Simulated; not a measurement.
# Polarity and tunnelling in Ir/BeO/Ru, part 5 of 6

Wanted: the change of resistance of Ir/BeO/Ru with the barrier's polarity. The lower electrode is Ir fcc(111), the upper one Ru hcp(0001); the barrier is BeO wurtzite(0001) (whole bilayers). In the first transport cell, after relaxation, the nearest pair of electrode and barrier is Ir–O at 2.18 Å, along the normal, at the lower face and Ru–Be at 2.65 Å, along the normal, at the upper one. All share a net of side 2.737 Å, which strains the lower electrode by +0.0 %, the upper one by +0.6 % and the barrier by +1.0 %, against typed lattice constants near PBE's. The first steps treat the bulk electrodes alone.

PBE DFT, plane waves, PAW files (the session's first sound run).

So far, transmission at the Fermi level (a spin, zone mean): step 5 (transmission over a wide range of energy, polarity O face on the lower …) 9.3e-5; step 6 (conductance on a fine mesh, polarity O face on the lower electrode, gap between …) 6.4e-5.

## Step 8: The open system: T(E), polarity Be face on the lower electrode, gap between the electrodes 11.72 Å

This step: PBE DFT, plane waves, PAW files; ballistic transmission by layer matching between semi-infinite leads.

System of this step: Ir/BeO/Ru. The cell holds 27 atoms: 8 Ir, 4 Be, 4 O and 11 Ru. Cell: a = 2.737 Å, b = 2.737 Å, c = 62.683 Å, α = 90.0°, β = 90.0°, γ = 120.0°. Regions: left electrode, 8 atoms (8 Ir); barrier, 8 atoms (4 Be and 4 O); right electrode, 11 atoms (11 Ru). Vacuum lies along c.

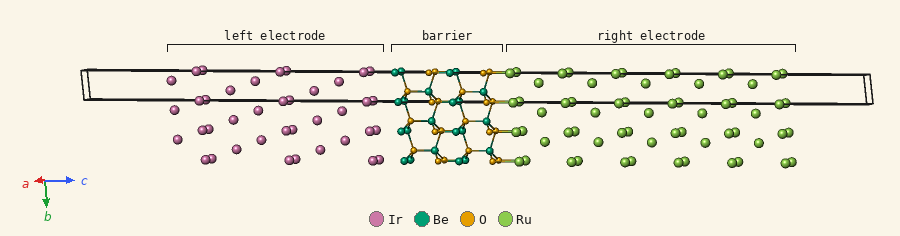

The cell of this step (iridium pink, beryllium teal, oxygen orange, ruthenium green). Bonds to atoms that aren't drawn are left out. 1×3×1 cells are drawn. Some periodic images of atoms are drawn too.

A wide window again for the changed junction, to set beside the first polarity.

The input, input.yaml:

```yaml
crystal:
  lattice:
    - [2.737, 0.0, 0.0]
    - [-1.3685, 2.3703115302, 0.0]
    - [0.0, 0.0, 62.6834649839]
  atoms:
    - { symbol: Ir, position: [0.66666667, 0.33333333, 0.111672193] }
    - { symbol: Ir, position: [0.0, 0.0, 0.147345804] }
    - { symbol: Ir, position: [0.33333333, 0.66666667, 0.183019415] }
    - { symbol: Ir, position: [0.66666667, 0.33333333, 0.2186930261] }
    - { symbol: Ir, position: [0.0, 0.0, 0.2543666371] }
    - { symbol: Ir, position: [0.33333333, 0.66666667, 0.2900402481] }
    - { symbol: Ir, position: [0.66666667, 0.33333333, 0.3257138591] }
    - { symbol: Ir, position: [0.0, 0.0, 0.361140068] }
    - { symbol: Be, position: [0.0, 0.0, 0.4011809433] }
    - { symbol: O, position: [0.33333333, 0.66666667, 0.4093636403] }
    - { symbol: Be, position: [0.33333333, 0.66666667, 0.4362256888] }
    - { symbol: O, position: [0.0, 0.0, 0.4444337119] }
    - { symbol: Be, position: [0.0, 0.0, 0.4712284617] }
    - { symbol: O, position: [0.33333333, 0.66666667, 0.4794400183] }
    - { symbol: Be, position: [0.33333333, 0.66666667, 0.5063929421] }
    - { symbol: O, position: [0.0, 0.0, 0.5140290348] }
    - { symbol: Ru, position: [0.0, 0.0, 0.5481520497] }
    - { symbol: Ru, position: [0.66666667, 0.33333333, 0.5808459774] }
    - { symbol: Ru, position: [0.0, 0.0, 0.6150106252] }
    - { symbol: Ru, position: [0.66666667, 0.33333333, 0.6491752729] }
    - { symbol: Ru, position: [0.0, 0.0, 0.6833399206] }
    - { symbol: Ru, position: [0.66666667, 0.33333333, 0.7175045684] }
    - { symbol: Ru, position: [0.0, 0.0, 0.7516692161] }
    - { symbol: Ru, position: [0.66666667, 0.33333333, 0.7858338638] }
    - { symbol: Ru, position: [0.0, 0.0, 0.8199985115] }
    - { symbol: Ru, position: [0.66666667, 0.33333333, 0.8541631593] }
    - { symbol: Ru, position: [0.0, 0.0, 0.888327807] }
kpoints:
  mp_grid: { grid: [12, 12, 1] }
scf:
  occupations: { method: fermi_dirac, width: 0.1 }
  max_iter: 150
hamiltonian:
  xc: pbe
output:
  transmission:
    kmesh: [18, 18]
    e_range: [-2, 3]
    de: 0.1
    leads: [[3, 4], [21, 23]]
  dos: { projected: true, e_range: [-6, 5], de: 0.05 }
  write_potential: true
  write_density: true
  volumetric_format: npy
```

Started as:

```console
$ dft run input.yaml --threads 4 --pin off --max-ram 10240MiB --backend cpu --events-out ev --progress --plain --runs-dir out
```

Numbers of over 12 decimals in the logs are rounded to 6 here.

Log:

```text
[...]
Crystal: 27 atoms, lattice volume = 406.662 Å³
Basis set: ecut = 420 eV, 7979 PW (Γ)
Bands: 207, of which v1, the nominal top of the filled ones, is band 172 counted from 1 (171 counted from 0)
Symmetry: 6 space group operations
[...]
k-points: 19 of 144 (time reversal used)
[...]
SCF iter   1: F=—  HF=-162798.046901 eV  |F-HF|=—  |Δ(HF+E_count)|=         —  Δρ=2.77e-2  dr2=3.74e2  ethr=1.77e-3  ⟨swp⟩=7.1  Hψ=16066  notcnv=0  defer=61
[...]
SCF iter  10: F=-162797.128867 eV  HF=-162797.128867 eV  |F-HF|=1.91e-8  |Δ(HF+E_count)|=   6.84e-9  Δρ=1.89e-6  dr2=3.31e-8  ethr=2.91e-11  ⟨swp⟩=11.4  Hψ=11571  notcnv=0
SCF 1 converged in 10 iterations: F = -162797.128867 eV  dr2 = 3.31e-8
[...]
transmission: 226 of 2257 steps passed
transmission: 452 of 2257 steps passed
[...]
transmission: 2257 of 2257 steps passed
[...]
SCF converged after 10 iterations
Free energy (F): -162797.128867 eV
[...]
Internal energy: -162796.548079 eV  (E = F + TS)
E sigma→0 (E₀):  -162796.838473 eV
Entropy (-TS):   -0.580788 eV (-21.511 meV/atom)
Fermi energy:    15.858650 eV
[...]
--- Band table (eV; the first three rows and the last of 19) ---
  k-point 0: bands = [... 168 lower, 14.6750, 14.7904, 14.7904, 14.8112, 14.8112, 14.9773, 15.0388, 15.0388, ... 31 higher]
  k-point 1: bands = [... 168 lower, 14.6039, 14.6207, 14.6602, 14.7020, 14.7444, 14.8117, 14.8814, 14.9537, ... 31 higher]
  k-point 2: bands = [... 168 lower, 14.4175, 14.5024, 14.5024, 14.5945, 14.6698, 14.6822, 14.8374, 14.8462, ... 31 higher]
  k-point 18: bands = [... 168 lower, 16.1312, 16.1660, 16.1978, 16.4003, 16.4143, 16.4499, 16.4528, 16.7330, ... 31 higher]
--- Transmission ---
  basis      : 55 plane waves across, 61 finite elements along
  points     : 37, standing for a mesh of 18 x 18
[...]
channels       : 1.524691e0 a spin
[...]
slowest decay  : 0.0474 /Å at (0.3889, 0.2222)
[...]
channels       : 1.413580e0 a spin
[...]
slowest decay  : 0.0735 /Å at (0.2778, 0.1667)
  junction   : crystal 0 to crystal 1, 14.13 to 42.46 Å
    transmission   : 7.406415e-5 a spin
[...]
```

The job ended after 2.5 min (4 threads of Arm Neoverse V1, shared host; peak memory 2.9 GiB).

This step gave:

```
free energy                                         : -162797.1289 eV
Fermi energy                                        : 15.86 eV
transmission at the Fermi level (a spin, zone mean) : 7.41e-5
channels of the lower lead                          : 1.525
channels of the upper lead                          : 1.414
potential step in the lower lead                    : 5.8 meV
potential step in the upper lead                    : 22.7 meV
```

One spin. Transmission, zone mean against energy, zero at the Fermi level:

```
energy (eV)  transmission, zone mean
     -2.000                  0.00178
     -1.800                  0.00338
     -1.500                  0.00293
     -1.400                  0.00551
     -1.000                   5.3e-4
     -0.500                   1.3e-4
      0.000                   7.4e-5
      0.500                   3.5e-5
      1.000                   3.3e-5
      1.500                   6.4e-5
      2.000                   4.3e-5
      2.500                   4.5e-5
      3.000                   6.7e-5
```

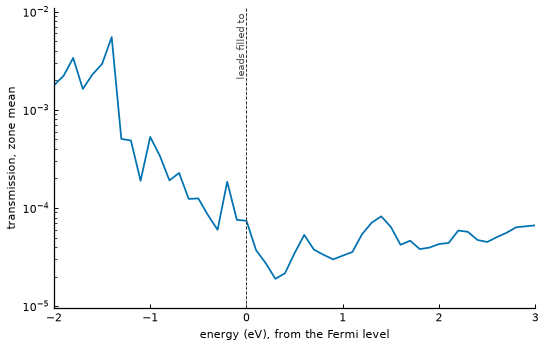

Transmission, zone mean against energy.

One spin. Open channels, zone mean against energy, zero at the Fermi level:

```
energy (eV)  lower lead  upper lead
    -2.0000        1.62        1.66
    -1.8000        1.73        1.60
    -1.5000        1.68        1.74
    -1.3000        1.70        1.69
    -1.0000         1.5        1.47
    -0.8000         1.5        1.58
    -0.5000        1.65        1.54
    -0.3000        1.47        1.34
     0.0000        1.52        1.41
     0.2000        1.80        1.27
     0.5000        1.91        1.43
     0.7000        2.04        1.45
     1.0000        1.42        1.91
     1.2000        1.05        1.85
     1.5000       0.676        1.85
     1.7000       0.731        1.39
     2.0000       0.759       0.574
     2.2000       0.741       0.648
     2.5000       0.778       0.630
     2.7000       0.796       0.759
     3.0000       0.833       0.759
```

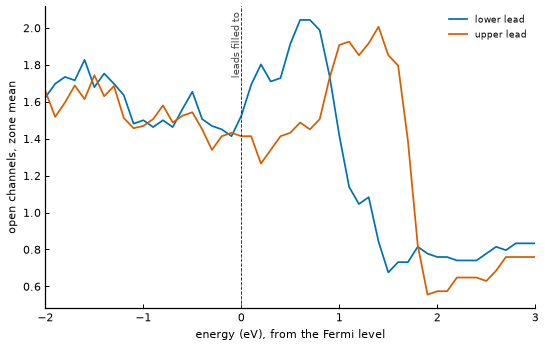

Open channels, zone mean against energy.

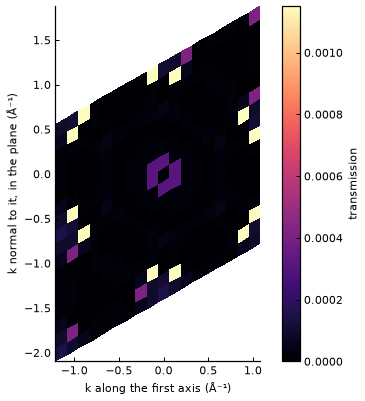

Transmission over k1 and k2. At 0.0000 eV from the Fermi level.

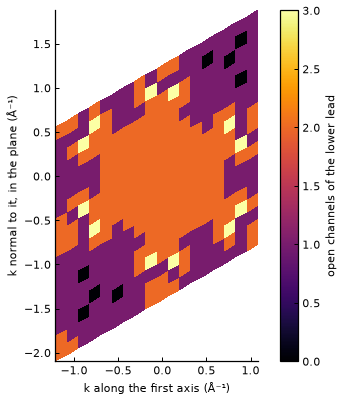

Open channels of the lower lead over k1 and k2. At 0.0000 eV from the Fermi level.

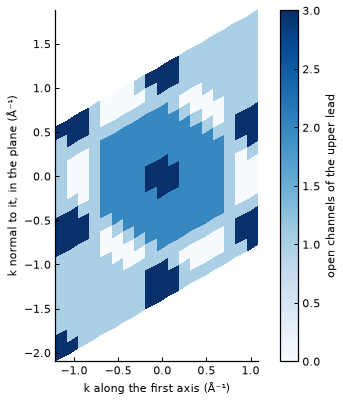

Open channels of the upper lead over k1 and k2. At 0.0000 eV from the Fermi level.

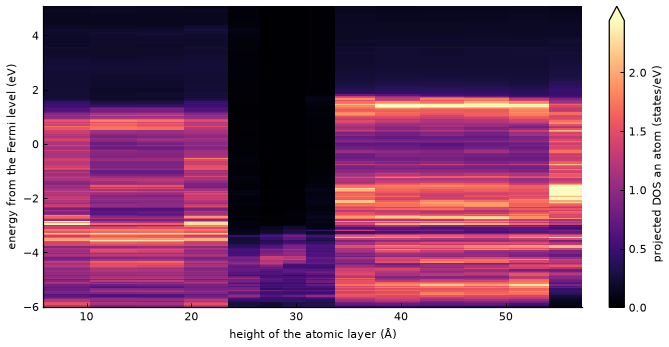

Projected DOS an atom over height of the atomic layer and energy from the Fermi level. Layers: Ir Ir Ir Ir Ir Ir Ir Ir Be O Be O Be O Be O Ru Ru Ru Ru Ru Ru Ru Ru Ru Ru Ru; projections on atoms miss part of the total, and the computed bands can run out at the top of the range; a column is the mean of 2 neighbouring layers, the last of those left over.

At the Fermi level the transmission is 7.4e-5, as a zone mean for one spin on this coarse mesh. At the Fermi level the layers of this cell's barrier hold from 1.5e-4 to 0.037 states an eV and atom. In the worse lead the potential repeats within 23 meV, which the program lets pass.

## Step 9: Conductance, polarity Be face on the lower electrode, gap between the electrodes 11.72 Å

The conductance of the changed junction, on the mesh and energies of the first conductance run.

Edit input.yaml of step 8 so:

```diff
@@ -42,9 +42,5 @@
   transmission:
-    kmesh: [18, 18]
-    e_range: [-2, 3]
-    de: 0.1
+    kmesh: [30, 30]
+    e_range: [-0.26, 0.27]
+    de: 0.0375
     leads: [[3, 4], [21, 23]]
-  dos: { projected: true, e_range: [-6, 5], de: 0.05 }
-  write_potential: true
-  write_density: true
-  volumetric_format: npy
```

Log:

```text
[...]
Crystal: 27 atoms, lattice volume = 406.662 Å³
Basis set: ecut = 420 eV, 7979 PW (Γ)
Bands: 207, of which v1, the nominal top of the filled ones, is band 172 counted from 1 (171 counted from 0)
Symmetry: 6 space group operations
[...]
k-points: 19 of 144 (time reversal used)
[...]
SCF iter   1: F=—  HF=-162798.046901 eV  |F-HF|=—  |Δ(HF+E_count)|=         —  Δρ=2.77e-2  dr2=3.74e2  ethr=1.77e-3  ⟨swp⟩=7.1  Hψ=16066  notcnv=0  defer=61
[...]
SCF iter  10: F=-162797.128867 eV  HF=-162797.128867 eV  |F-HF|=1.91e-8  |Δ(HF+E_count)|=   6.84e-9  Δρ=1.89e-6  dr2=3.31e-8  ethr=2.91e-11  ⟨swp⟩=11.4  Hψ=11571  notcnv=0
SCF 1 converged in 10 iterations: F = -162797.128867 eV  dr2 = 3.31e-8
[...]
transmission: 543 of 5369 steps passed
transmission: 1074 of 5369 steps passed
[...]
transmission: 5369 of 5369 steps passed
SCF converged after 10 iterations
Free energy (F): -162797.128867 eV
[...]
Internal energy: -162796.548079 eV  (E = F + TS)
E sigma→0 (E₀):  -162796.838473 eV
Entropy (-TS):   -0.580788 eV (-21.511 meV/atom)
Fermi energy:    15.858650 eV
[...]
--- Band table (eV; the first three rows and the last of 19) ---
  k-point 0: bands = [... 168 lower, 14.6750, 14.7904, 14.7904, 14.8112, 14.8112, 14.9773, 15.0388, 15.0388, ... 31 higher]
  k-point 1: bands = [... 168 lower, 14.6039, 14.6207, 14.6602, 14.7020, 14.7444, 14.8117, 14.8814, 14.9537, ... 31 higher]
  k-point 2: bands = [... 168 lower, 14.4175, 14.5024, 14.5024, 14.5945, 14.6698, 14.6822, 14.8374, 14.8462, ... 31 higher]
  k-point 18: bands = [... 168 lower, 16.1312, 16.1660, 16.1978, 16.4003, 16.4143, 16.4499, 16.4528, 16.7330, ... 31 higher]
--- Transmission ---
  basis      : 55 plane waves across, 59 finite elements along
  points     : 91, standing for a mesh of 30 x 30
[...]
filled         : 21.7 meV under the level at which it is neutral
    channels       : 1.588889e0 a spin
[...]
slowest decay  : 0.0676 /Å at (0.3333, 0.3333)
[...]
filled         : 2.3 meV over the level at which it is neutral
    channels       : 1.362222e0 a spin
[...]
slowest decay  : 0.0014 /Å at (0.4333, 0.1000)
  junction   : crystal 0 to crystal 1, 14.13 to 42.46 Å
    transmission   : 4.516288e-5 a spin
[...]
resistance     : 1.0060e1 Ω µm² beyond half of each lead's own
```

Run time: 3.4 min. Hardware: 4 threads; peak memory 2.5 GiB.

Numbers from this step:

* transmission at the Fermi level (a spin, zone mean): 4.52e-5
* channels of the lower lead: 1.589
* channels of the upper lead: 1.362
* junction conductance: 9.94e10 S/m²
* error estimates by source, in the log's order: 1.6, 9, 65.1, 35.6, 11.9 %
* resistance-area product beyond the leads: 10.06 Ω um²

One spin. Transmission, zone mean against energy, zero at the Fermi level:

```
energy (eV)  transmission, zone mean
     -0.260                   1.3e-4
     -0.223                   8.0e-5
     -0.185                   5.0e-5
     -0.147                   6.9e-5
     -0.110                   6.1e-5
     -0.072                   9.0e-5
     -0.035                   7.6e-5
      0.003                   4.5e-5
      0.040                   5.4e-5
      0.077                   4.8e-5
      0.115                   4.5e-5
      0.152                   3.5e-5
      0.190                   4.0e-5
      0.228                   6.0e-5
      0.265                   4.2e-5
```

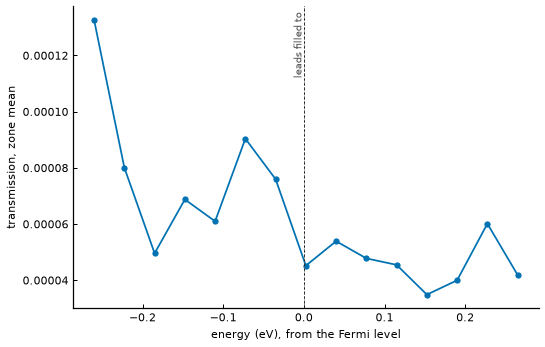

Transmission, zone mean, plotted against energy.

One spin. Open channels, zone mean against energy, zero at the Fermi level:

```
energy (eV)  lower lead  upper lead
     -0.260        1.50        1.52
     -0.223        1.51        1.44
     -0.185        1.56        1.37
     -0.147        1.55        1.38
     -0.110        1.57        1.40
     -0.072        1.59        1.40
     -0.035        1.60        1.41
      0.003        1.59        1.36
      0.040        1.58        1.40
      0.077        1.62        1.46
      0.115        1.66        1.43
      0.152        1.66        1.38
      0.190        1.67        1.31
      0.228        1.64        1.26
      0.265        1.63        1.30
```

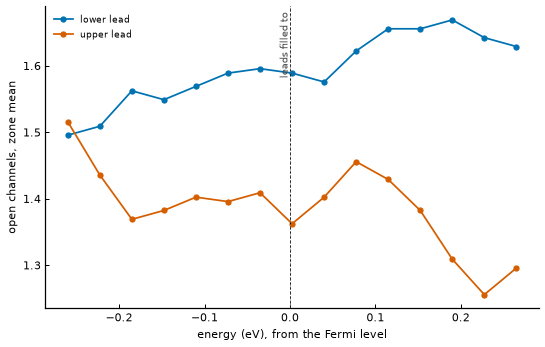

Open channels, zone mean against energy.

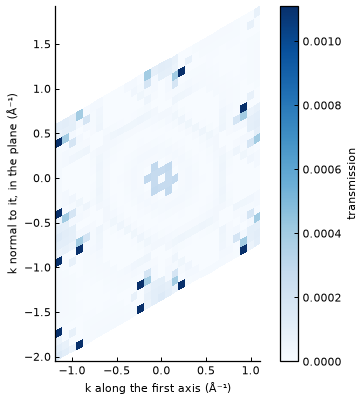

Transmission over k1 and k2. At 0.0025 eV from the Fermi level.

G = 9.9e10 S/m² (1/G = 10.1 Ω µm²), 0.97 times the step before of this kind, a change inside the error estimates. The largest error estimate is 65 %, from the mesh across the current. In the worse lead the potential repeats within 23 meV, which the program lets pass, though it still puts 36 % of error on the junction's conductance through them.

## Step 10: Electroresistance

This step: Tunnel electroresistance (G_up - G_down) / G_down from the conductances of both polarities, PBE DFT, plane waves, PAW files.

No new run: the two polarities are divided.

This step gave:

```yaml
conductance_first_polarity_s_m2: 1.02e11
conductance_second_polarity_s_m2: 9.94e10
electroresistance: 2.8 %
```

The two conductances carry error estimates of up to 32 % and 65 %, which the ratio inherits.

(Continued in part 6 of 6.)

[Logs are printed without paths, hosts, clocks, repeated set-up lines and the standing remarks that a program may print on its own settings, such as how far it seeks lower states.]

[Hosts, paths, dates, database ids (printed as entryN), source tags and the programs' standing remarks are cut or masked in the printed files.]
